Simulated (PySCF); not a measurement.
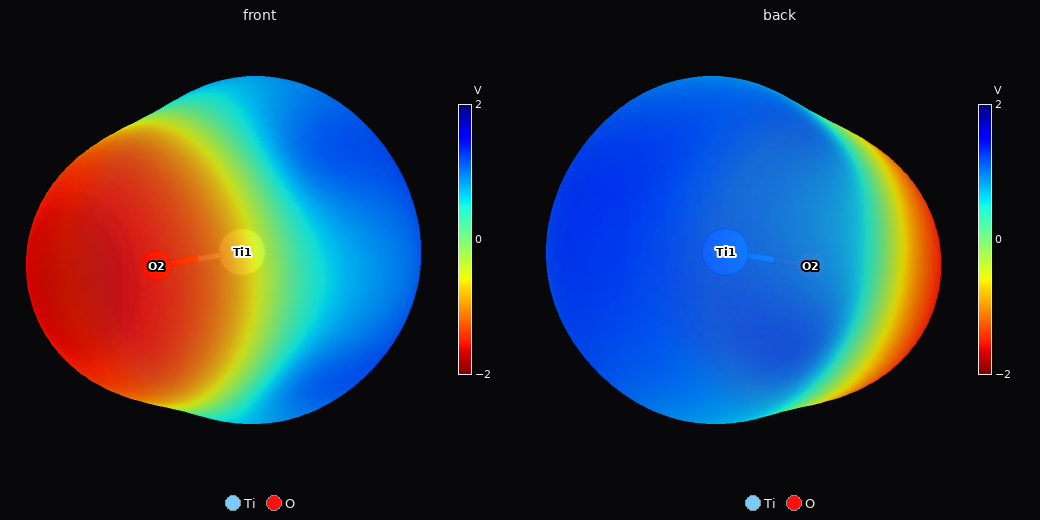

The picture shows: TiO (triplet). The molecular electrostatic potential painted on the density surface at 0.001 e/bohr³, seen from the front and from behind; the colour scale runs from red (negative) to blue (positive).

These are results of PBE0/def2-TZVPPD, non-relativistic Hamiltonian with scalar-relativistic core potentials where named, at a bond length of 1.601 Å in PySCF 2.14.0, not measurements.

```yaml
atoms:
  - { symbol: Ti, position_ang: [0.0000, 0.0000, -0.4005] }
  - { symbol: O, position_ang: [0.0000, 0.0000, 1.2005] }
```

Question: Describe the electrostatic potential map.

Answer: The most negative region (about −1.7 V) lies over O2, the most positive (about +1.3 V) over Ti1. O2 is a likely acceptor of a hydrogen bond.
